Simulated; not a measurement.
Run report: AlN$_{3}$H$_{8}$, molecular dynamics (part 2 of 5)

AlN$_{3}$H$_{8}$; RKS PBE-D4/def2-SVP. It belongs to a series of runs on one base structure; here: dynamics from the highest image of the converged band.

Geometry of the input (Å):
```
Al -0.1022  0.1272  0.1813
H  0.7817  -1.2188  1.1342
N  0.5366  1.7989  0.2974
N  -1.8160  -0.2825  0.5266
H  0.9813  -1.3728  0.1417
N  0.7938  -0.8968  -1.1753
H  1.3404  2.1568  -0.2225
H  0.3044  2.4465  1.0532
H  -2.5887  0.3696  0.3774
H  -2.1186  -1.0353  1.1468
H  1.6372  -0.5811  -1.6686
H  0.2500  -1.5120  -1.7922
```

## What the program printed, continued
```
md step   103: t =    51.50 fs  T =   400.8 K  F+E_penalty+E_count = -11184.03257579 eV  E_kin = 0.518016 eV  conserved = -11183.51455933 eV  (29 SCF iters, 3 dispersion substeps)
md step   104: t =    52.00 fs  T =   380.5 K  F+E_penalty+E_count = -11184.00548783 eV  E_kin = 0.491787 eV  conserved = -11183.51370120 eV  (29 SCF iters, 3 dispersion substeps)
md step   105: t =    52.50 fs  T =   356.4 K  F+E_penalty+E_count = -11183.97341091 eV  E_kin = 0.460714 eV  conserved = -11183.51269701 eV  (30 SCF iters, 3 dispersion substeps)
md step   106: t =    53.00 fs  T =   342.2 K  F+E_penalty+E_count = -11183.95433864 eV  E_kin = 0.442352 eV  conserved = -11183.51198632 eV  (30 SCF iters, 3 dispersion substeps)
md step   107: t =    53.50 fs  T =   347.3 K  F+E_penalty+E_count = -11183.96059219 eV  E_kin = 0.448856 eV  conserved = -11183.51173623 eV  (30 SCF iters, 3 dispersion substeps)
md step   108: t =    54.00 fs  T =   373.7 K  F+E_penalty+E_count = -11183.99529505 eV  E_kin = 0.483100 eV  conserved = -11183.51219548 eV  (29 SCF iters, 3 dispersion substeps)
md step   109: t =    54.50 fs  T =   414.1 K  F+E_penalty+E_count = -11184.04856290 eV  E_kin = 0.535265 eV  conserved = -11183.51329812 eV  (30 SCF iters, 3 dispersion substeps)
md step   110: t =    55.00 fs  T =   458.2 K  F+E_penalty+E_count = -11184.10697279 eV  E_kin = 0.592302 eV  conserved = -11183.51467045 eV  (30 SCF iters, 3 dispersion substeps)
md step   111: t =    55.50 fs  T =   493.9 K  F+E_penalty+E_count = -11184.15501958 eV  E_kin = 0.638423 eV  conserved = -11183.51659623 eV  (29 SCF iters, 3 dispersion substeps)
md step   112: t =    56.00 fs  T =   499.6 K  F+E_penalty+E_count = -11184.16323751 eV  E_kin = 0.645730 eV  conserved = -11183.51750764 eV  (29 SCF iters, 3 dispersion substeps)
md step   113: t =    56.50 fs  T =   468.5 K  F+E_penalty+E_count = -11184.12142906 eV  E_kin = 0.605597 eV  conserved = -11183.51583212 eV  (29 SCF iters, 3 dispersion substeps)
md step   114: t =    57.00 fs  T =   423.5 K  F+E_penalty+E_count = -11184.05951432 eV  E_kin = 0.547422 eV  conserved = -11183.51209276 eV  (29 SCF iters, 3 dispersion substeps)
md step   115: t =    57.50 fs  T =   405.3 K  F+E_penalty+E_count = -11184.03409480 eV  E_kin = 0.523828 eV  conserved = -11183.51026663 eV  (28 SCF iters, 3 dispersion substeps)
md step   116: t =    58.00 fs  T =   432.5 K  F+E_penalty+E_count = -11184.07164666 eV  E_kin = 0.559020 eV  conserved = -11183.51262631 eV  (28 SCF iters, 3 dispersion substeps)
md step   117: t =    58.50 fs  T =   481.5 K  F+E_penalty+E_count = -11184.13825064 eV  E_kin = 0.622360 eV  conserved = -11183.51589102 eV  (29 SCF iters, 3 dispersion substeps)
md step   118: t =    59.00 fs  T =   515.6 K  F+E_penalty+E_count = -11184.18337052 eV  E_kin = 0.666511 eV  conserved = -11183.51685954 eV  (29 SCF iters, 3 dispersion substeps)
md step   119: t =    59.50 fs  T =   519.6 K  F+E_penalty+E_count = -11184.18745883 eV  E_kin = 0.671612 eV  conserved = -11183.51584728 eV  (29 SCF iters, 3 dispersion substeps)
md step   120: t =    60.00 fs  T =   502.1 K  F+E_penalty+E_count = -11184.16342863 eV  E_kin = 0.648975 eV  conserved = -11183.51445333 eV  (29 SCF iters, 3 dispersion substeps)
md step   121: t =    60.50 fs  T =   478.2 K  F+E_penalty+E_count = -11184.13186027 eV  E_kin = 0.618180 eV  conserved = -11183.51368014 eV  (28 SCF iters, 3 dispersion substeps)
md step   122: t =    61.00 fs  T =   453.8 K  F+E_penalty+E_count = -11184.09938331 eV  E_kin = 0.586574 eV  conserved = -11183.51280888 eV  (29 SCF iters, 3 dispersion substeps)
md step   123: t =    61.50 fs  T =   438.2 K  F+E_penalty+E_count = -11184.07873553 eV  E_kin = 0.566466 eV  conserved = -11183.51226944 eV  (29 SCF iters, 3 dispersion substeps)
md step   124: t =    62.00 fs  T =   439.7 K  F+E_penalty+E_count = -11184.08045838 eV  E_kin = 0.568321 eV  conserved = -11183.51213735 eV  (29 SCF iters, 3 dispersion substeps)
md step   125: t =    62.50 fs  T =   459.1 K  F+E_penalty+E_count = -11184.10602026 eV  E_kin = 0.593460 eV  conserved = -11183.51256069 eV  (29 SCF iters, 3 dispersion substeps)
md step   126: t =    63.00 fs  T =   489.8 K  F+E_penalty+E_count = -11184.14654570 eV  E_kin = 0.633127 eV  conserved = -11183.51341898 eV  (28 SCF iters, 3 dispersion substeps)
md step   127: t =    63.50 fs  T =   524.7 K  F+E_penalty+E_count = -11184.19302690 eV  E_kin = 0.678287 eV  conserved = -11183.51473943 eV  (29 SCF iters, 3 dispersion substeps)
md step   128: t =    64.00 fs  T =   551.0 K  F+E_penalty+E_count = -11184.22888507 eV  E_kin = 0.712247 eV  conserved = -11183.51663760 eV  (29 SCF iters, 3 dispersion substeps)
md step   129: t =    64.50 fs  T =   548.1 K  F+E_penalty+E_count = -11184.22575073 eV  E_kin = 0.708423 eV  conserved = -11183.51732773 eV  (28 SCF iters, 3 dispersion substeps)
md step   130: t =    65.00 fs  T =   512.8 K  F+E_penalty+E_count = -11184.17795500 eV  E_kin = 0.662822 eV  conserved = -11183.51513345 eV  (28 SCF iters, 3 dispersion substeps)
md step   131: t =    65.50 fs  T =   473.4 K  F+E_penalty+E_count = -11184.12308546 eV  E_kin = 0.611879 eV  conserved = -11183.51120690 eV  (29 SCF iters, 3 dispersion substeps)
md step   132: t =    66.00 fs  T =   471.2 K  F+E_penalty+E_count = -11184.11942922 eV  E_kin = 0.609122 eV  conserved = -11183.51030680 eV  (28 SCF iters, 3 dispersion substeps)
md step   133: t =    66.50 fs  T =   515.1 K  F+E_penalty+E_count = -11184.17967644 eV  E_kin = 0.665870 eV  conserved = -11183.51380649 eV  (28 SCF iters, 3 dispersion substeps)
md step   134: t =    67.00 fs  T =   569.2 K  F+E_penalty+E_count = -11184.25296491 eV  E_kin = 0.735790 eV  conserved = -11183.51717538 eV  (29 SCF iters, 3 dispersion substeps)
md step   135: t =    67.50 fs  T =   594.6 K  F+E_penalty+E_count = -11184.28599917 eV  E_kin = 0.768523 eV  conserved = -11183.51747663 eV  (29 SCF iters, 3 dispersion substeps)
md step   136: t =    68.00 fs  T =   582.6 K  F+E_penalty+E_count = -11184.26872587 eV  E_kin = 0.753019 eV  conserved = -11183.51570718 eV  (29 SCF iters, 3 dispersion substeps)
md step   137: t =    68.50 fs  T =   550.9 K  F+E_penalty+E_count = -11184.22596672 eV  E_kin = 0.712149 eV  conserved = -11183.51381750 eV  (28 SCF iters, 3 dispersion substeps)
md step   138: t =    69.00 fs  T =   520.4 K  F+E_penalty+E_count = -11184.18534922 eV  E_kin = 0.672644 eV  conserved = -11183.51270503 eV  (28 SCF iters, 3 dispersion substeps)
md step   139: t =    69.50 fs  T =   500.7 K  F+E_penalty+E_count = -11184.15919303 eV  E_kin = 0.647220 eV  conserved = -11183.51197298 eV  (28 SCF iters, 3 dispersion substeps)
md step   140: t =    70.00 fs  T =   500.8 K  F+E_penalty+E_count = -11184.15926427 eV  E_kin = 0.647316 eV  conserved = -11183.51194817 eV  (28 SCF iters, 3 dispersion substeps)
md step   141: t =    70.50 fs  T =   522.0 K  F+E_penalty+E_count = -11184.18730451 eV  E_kin = 0.674791 eV  conserved = -11183.51251316 eV  (29 SCF iters, 3 dispersion substeps)
md step   142: t =    71.00 fs  T =   556.7 K  F+E_penalty+E_count = -11184.23310147 eV  E_kin = 0.719568 eV  conserved = -11183.51353359 eV  (29 SCF iters, 3 dispersion substeps)
md step   143: t =    71.50 fs  T =   593.1 K  F+E_penalty+E_count = -11184.28127707 eV  E_kin = 0.766681 eV  conserved = -11183.51459609 eV  (29 SCF iters, 3 dispersion substeps)
md step   144: t =    72.00 fs  T =   621.8 K  F+E_penalty+E_count = -11184.31997705 eV  E_kin = 0.803743 eV  conserved = -11183.51623422 eV  (28 SCF iters, 3 dispersion substeps)
md step   145: t =    72.50 fs  T =   624.7 K  F+E_penalty+E_count = -11184.32500993 eV  E_kin = 0.807505 eV  conserved = -11183.51750511 eV  (29 SCF iters, 3 dispersion substeps)
md step   146: t =    73.00 fs  T =   590.7 K  F+E_penalty+E_count = -11184.28015090 eV  E_kin = 0.763588 eV  conserved = -11183.51656249 eV  (29 SCF iters, 3 dispersion substeps)
md step   147: t =    73.50 fs  T =   536.2 K  F+E_penalty+E_count = -11184.20579667 eV  E_kin = 0.693072 eV  conserved = -11183.51272500 eV  (29 SCF iters, 3 dispersion substeps)
md step   148: t =    74.00 fs  T =   504.7 K  F+E_penalty+E_count = -11184.16192144 eV  E_kin = 0.652356 eV  conserved = -11183.50956586 eV  (29 SCF iters, 3 dispersion substeps)
md step   149: t =    74.50 fs  T =   528.1 K  F+E_penalty+E_count = -11184.19401118 eV  E_kin = 0.682572 eV  conserved = -11183.51143890 eV  (29 SCF iters, 3 dispersion substeps)
md step   150: t =    75.00 fs  T =   587.3 K  F+E_penalty+E_count = -11184.27502405 eV  E_kin = 0.759092 eV  conserved = -11183.51593247 eV  (28 SCF iters, 3 dispersion substeps)
md step   151: t =    75.50 fs  T =   633.7 K  F+E_penalty+E_count = -11184.33730502 eV  E_kin = 0.819180 eV  conserved = -11183.51812548 eV  (29 SCF iters, 3 dispersion substeps)
md step   152: t =    76.00 fs  T =   638.3 K  F+E_penalty+E_count = -11184.34237931 eV  E_kin = 0.825091 eV  conserved = -11183.51728855 eV  (29 SCF iters, 3 dispersion substeps)
md step   153: t =    76.50 fs  T =   605.7 K  F+E_penalty+E_count = -11184.29816322 eV  E_kin = 0.782956 eV  conserved = -11183.51520702 eV  (29 SCF iters, 3 dispersion substeps)
md step   154: t =    77.00 fs  T =   558.7 K  F+E_penalty+E_count = -11184.23565983 eV  E_kin = 0.722179 eV  conserved = -11183.51348070 eV  (29 SCF iters, 3 dispersion substeps)
md step   155: t =    77.50 fs  T =   515.5 K  F+E_penalty+E_count = -11184.17844896 eV  E_kin = 0.666346 eV  conserved = -11183.51210287 eV  (29 SCF iters, 3 dispersion substeps)
md step   156: t =    78.00 fs  T =   490.4 K  F+E_penalty+E_count = -11184.14525925 eV  E_kin = 0.633897 eV  conserved = -11183.51136191 eV  (29 SCF iters, 3 dispersion substeps)
md step   157: t =    78.50 fs  T =   493.3 K  F+E_penalty+E_count = -11184.14911875 eV  E_kin = 0.637586 eV  conserved = -11183.51153307 eV  (29 SCF iters, 3 dispersion substeps)
md step   158: t =    79.00 fs  T =   521.7 K  F+E_penalty+E_count = -11184.18699395 eV  E_kin = 0.674409 eV  conserved = -11183.51258521 eV  (29 SCF iters, 3 dispersion substeps)
md step   159: t =    79.50 fs  T =   563.0 K  F+E_penalty+E_count = -11184.24176779 eV  E_kin = 0.727690 eV  conserved = -11183.51407776 eV  (29 SCF iters, 3 dispersion substeps)
md step   160: t =    80.00 fs  T =   601.9 K  F+E_penalty+E_count = -11184.29410066 eV  E_kin = 0.778039 eV  conserved = -11183.51606204 eV  (29 SCF iters, 3 dispersion substeps)
md step   161: t =    80.50 fs  T =   616.9 K  F+E_penalty+E_count = -11184.31529535 eV  E_kin = 0.797380 eV  conserved = -11183.51791569 eV  (29 SCF iters, 3 dispersion substeps)
md step   162: t =    81.00 fs  T =   588.9 K  F+E_penalty+E_count = -11184.27900568 eV  E_kin = 0.761212 eV  conserved = -11183.51779405 eV  (29 SCF iters, 3 dispersion substeps)
md step   163: t =    81.50 fs  T =   525.1 K  F+E_penalty+E_count = -11184.19309354 eV  E_kin = 0.678760 eV  conserved = -11183.51433364 eV  (29 SCF iters, 3 dispersion substeps)
md step   164: t =    82.00 fs  T =   467.1 K  F+E_penalty+E_count = -11184.11373687 eV  E_kin = 0.603778 eV  conserved = -11183.50995855 eV  (29 SCF iters, 3 dispersion substeps)
md step   165: t =    82.50 fs  T =   460.4 K  F+E_penalty+E_count = -11184.10519053 eV  E_kin = 0.595156 eV  conserved = -11183.51003482 eV  (29 SCF iters, 3 dispersion substeps)
md step   166: t =    83.00 fs  T =   504.5 K  F+E_penalty+E_count = -11184.16651616 eV  E_kin = 0.652168 eV  conserved = -11183.51434843 eV  (29 SCF iters, 3 dispersion substeps)
md step   167: t =    83.50 fs  T =   554.6 K  F+E_penalty+E_count = -11184.23433540 eV  E_kin = 0.716814 eV  conserved = -11183.51752160 eV  (28 SCF iters, 3 dispersion substeps)
md step   168: t =    84.00 fs  T =   571.7 K  F+E_penalty+E_count = -11184.25649837 eV  E_kin = 0.739035 eV  conserved = -11183.51746359 eV  (29 SCF iters, 3 dispersion substeps)
md step   169: t =    84.50 fs  T =   550.9 K  F+E_penalty+E_count = -11184.22778807 eV  E_kin = 0.712088 eV  conserved = -11183.51570006 eV  (29 SCF iters, 3 dispersion substeps)
md step   170: t =    85.00 fs  T =   509.8 K  F+E_penalty+E_count = -11184.17297442 eV  E_kin = 0.658964 eV  conserved = -11183.51401065 eV  (30 SCF iters, 3 dispersion substeps)
md step   171: t =    85.50 fs  T =   466.8 K  F+E_penalty+E_count = -11184.11613275 eV  E_kin = 0.603335 eV  conserved = -11183.51279766 eV  (29 SCF iters, 3 dispersion substeps)
md step   172: t =    86.00 fs  T =   434.0 K  F+E_penalty+E_count = -11184.07291978 eV  E_kin = 0.560982 eV  conserved = -11183.51193740 eV  (29 SCF iters, 3 dispersion substeps)
md step   173: t =    86.50 fs  T =   422.4 K  F+E_penalty+E_count = -11184.05771484 eV  E_kin = 0.546020 eV  conserved = -11183.51169499 eV  (29 SCF iters, 3 dispersion substeps)
md step   174: t =    87.00 fs  T =   435.0 K  F+E_penalty+E_count = -11184.07444430 eV  E_kin = 0.562286 eV  conserved = -11183.51215782 eV  (29 SCF iters, 3 dispersion substeps)
md step   175: t =    87.50 fs  T =   465.4 K  F+E_penalty+E_count = -11184.11481574 eV  E_kin = 0.601575 eV  conserved = -11183.51324046 eV  (29 SCF iters, 3 dispersion substeps)
md step   176: t =    88.00 fs  T =   502.7 K  F+E_penalty+E_count = -11184.16478656 eV  E_kin = 0.649751 eV  conserved = -11183.51503545 eV  (29 SCF iters, 3 dispersion substeps)
md step   177: t =    88.50 fs  T =   527.2 K  F+E_penalty+E_count = -11184.19872845 eV  E_kin = 0.681506 eV  conserved = -11183.51722264 eV  (27 SCF iters, 3 dispersion substeps)
md step   178: t =    89.00 fs  T =   516.0 K  F+E_penalty+E_count = -11184.18498685 eV  E_kin = 0.667041 eV  conserved = -11183.51794630 eV  (29 SCF iters, 3 dispersion substeps)
md step   179: t =    89.50 fs  T =   466.5 K  F+E_penalty+E_count = -11184.11839097 eV  E_kin = 0.603044 eV  conserved = -11183.51534661 eV  (29 SCF iters, 3 dispersion substeps)
md step   180: t =    90.00 fs  T =   411.5 K  F+E_penalty+E_count = -11184.04286737 eV  E_kin = 0.531947 eV  conserved = -11183.51092001 eV  (29 SCF iters, 3 dispersion substeps)
md step   181: t =    90.50 fs  T =   397.4 K  F+E_penalty+E_count = -11184.02377117 eV  E_kin = 0.513672 eV  conserved = -11183.51009905 eV  (29 SCF iters, 3 dispersion substeps)
md step   182: t =    91.00 fs  T =   432.4 K  F+E_penalty+E_count = -11184.07284663 eV  E_kin = 0.558869 eV  conserved = -11183.51397779 eV  (29 SCF iters, 3 dispersion substeps)
md step   183: t =    91.50 fs  T =   476.9 K  F+E_penalty+E_count = -11184.13380864 eV  E_kin = 0.616432 eV  conserved = -11183.51737707 eV  (29 SCF iters, 3 dispersion substeps)
md step   184: t =    92.00 fs  T =   491.0 K  F+E_penalty+E_count = -11184.15216314 eV  E_kin = 0.634658 eV  conserved = -11183.51750526 eV  (29 SCF iters, 3 dispersion substeps)
md step   185: t =    92.50 fs  T =   467.4 K  F+E_penalty+E_count = -11184.11978353 eV  E_kin = 0.604122 eV  conserved = -11183.51566128 eV  (30 SCF iters, 3 dispersion substeps)
md step   186: t =    93.00 fs  T =   424.1 K  F+E_penalty+E_count = -11184.06188104 eV  E_kin = 0.548133 eV  conserved = -11183.51374839 eV  (30 SCF iters, 3 dispersion substeps)
md step   187: t =    93.50 fs  T =   382.0 K  F+E_penalty+E_count = -11184.00634634 eV  E_kin = 0.493837 eV  conserved = -11183.51250938 eV  (29 SCF iters, 3 dispersion substeps)
md step   188: t =    94.00 fs  T =   354.1 K  F+E_penalty+E_count = -11183.96952646 eV  E_kin = 0.457706 eV  conserved = -11183.51182020 eV  (30 SCF iters, 3 dispersion substeps)
md step   189: t =    94.50 fs  T =   348.7 K  F+E_penalty+E_count = -11183.96260119 eV  E_kin = 0.450734 eV  conserved = -11183.51186754 eV  (29 SCF iters, 3 dispersion substeps)
md step   190: t =    95.00 fs  T =   365.6 K  F+E_penalty+E_count = -11183.98521855 eV  E_kin = 0.472633 eV  conserved = -11183.51258540 eV  (29 SCF iters, 3 dispersion substeps)
md step   191: t =    95.50 fs  T =   395.8 K  F+E_penalty+E_count = -11184.02536137 eV  E_kin = 0.511600 eV  conserved = -11183.51376092 eV  (29 SCF iters, 3 dispersion substeps)
md step   192: t =    96.00 fs  T =   426.7 K  F+E_penalty+E_count = -11184.06692058 eV  E_kin = 0.551576 eV  conserved = -11183.51534446 eV  (29 SCF iters, 3 dispersion substeps)
md step   193: t =    96.50 fs  T =   441.2 K  F+E_penalty+E_count = -11184.08744150 eV  E_kin = 0.570311 eV  conserved = -11183.51713066 eV  (29 SCF iters, 3 dispersion substeps)
md step   194: t =    97.00 fs  T =   420.8 K  F+E_penalty+E_count = -11184.06150509 eV  E_kin = 0.543941 eV  conserved = -11183.51756405 eV  (28 SCF iters, 3 dispersion substeps)
md step   195: t =    97.50 fs  T =   366.2 K  F+E_penalty+E_count = -11183.98833997 eV  E_kin = 0.473407 eV  conserved = -11183.51493285 eV  (29 SCF iters, 3 dispersion substeps)
md step   196: t =    98.00 fs  T =   311.1 K  F+E_penalty+E_count = -11183.91270428 eV  E_kin = 0.402161 eV  conserved = -11183.51054370 eV  (30 SCF iters, 3 dispersion substeps)
md step   197: t =    98.50 fs  T =   301.6 K  F+E_penalty+E_count = -11183.89963928 eV  E_kin = 0.389911 eV  conserved = -11183.50972826 eV  (29 SCF iters, 3 dispersion substeps)
md step   198: t =    99.00 fs  T =   345.5 K  F+E_penalty+E_count = -11183.96045205 eV  E_kin = 0.446586 eV  conserved = -11183.51386576 eV  (29 SCF iters, 3 dispersion substeps)
md step   199: t =    99.50 fs  T =   400.2 K  F+E_penalty+E_count = -11184.03493521 eV  E_kin = 0.517236 eV  conserved = -11183.51769897 eV  (31 SCF iters, 3 dispersion substeps)
these checks for a lower state are left out or cut short: starts, cluster_reference, orbital_swaps, neighbouring_geometries, increment
1173 factors; their error is unknown
mean field -11183.88601505 eV, -411.0002303428 hartree, gradient 8.1e-6 eV, S^2 0.000000; 0 other end points of the search recorded, 0 dependent functions left out
the calculation of the forces begins
reference -11183.88605974 eV, -411.0002319851 hartree; 21, 21 occupied and 79, 79 virtual orbitals, 1173 factors
1173 factors; their error is unknown
mean field evaluation 1632: about -11183.9445 eV, gradient 1.2e-1 eV
mean field -11183.88601505 eV, -411.0002303428 hartree, gradient 9.9e-6 eV, S^2 0.000000; 1 other end points of the search recorded, 0 dependent functions left out
the calculation of the forces begins
reference -11183.88605974 eV, -411.0002319851 hartree; 21, 21 occupied and 79, 79 virtual orbitals, 1173 factors
md step   200: t =   100.00 fs  T =   421.0 K  F+E_penalty+E_count = -11184.06221644 eV  E_kin = 0.544156 eV  conserved = -11183.51806040 eV  (29 SCF iters, 3 dispersion substeps)
```

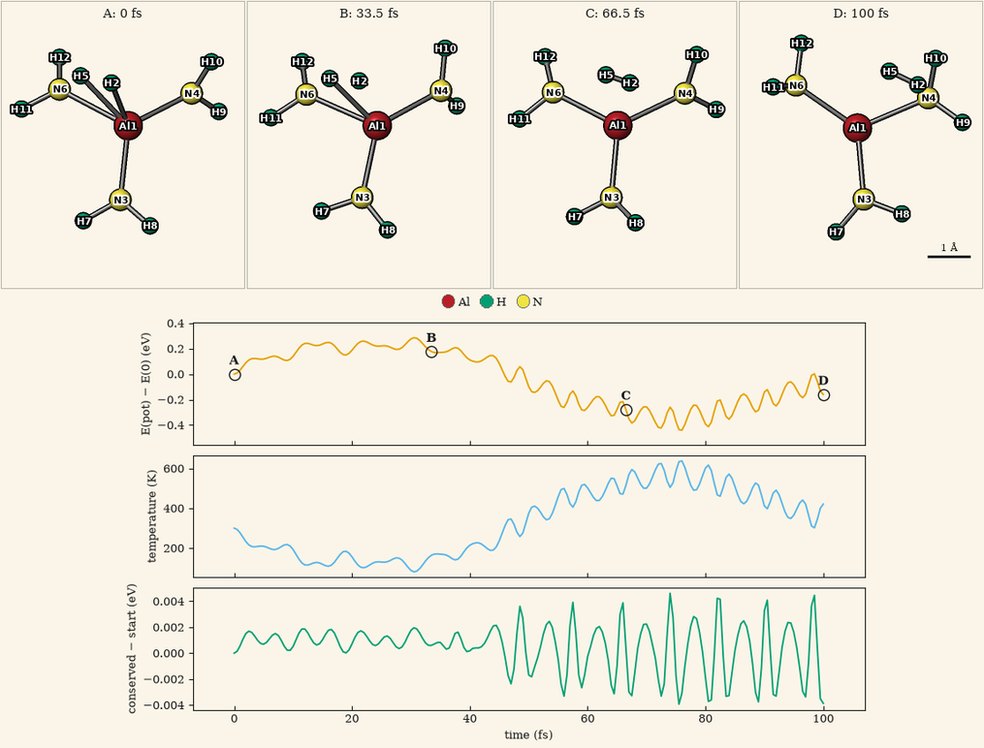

Frames of the molecular dynamics (ball-and-stick, seen on its broad side) above the curves, on which the letters mark them. The trajectory kept here has 201 frames over 100 fs. The temperature starts at 300 K, ranges from 81 to 638 K and averages 480 K over the second half. The potential energy ends 0.160 eV below its first value. The conserved quantity stays within 0.0086 eV. After an unweighted best fit of the last frame on the first, the root-mean-square displacement is 0.93 Å, and H5 has moved furthest (1.86 Å).

Run time: the PBE-D4/def2-SVP dynamics run behind this (12 atoms in its input) took 4.1 min (wall time) on 2 threads of Intel Xeon Platinum 8375C (Ice Lake), with a peak memory of 0.2 GiB. Command: `dft run input.yaml --threads 2 --pin off --max-ram 3072MiB --backend cpu --events-out ev --progress --plain --runs-dir out`. The host was shared, and the program was a development build.
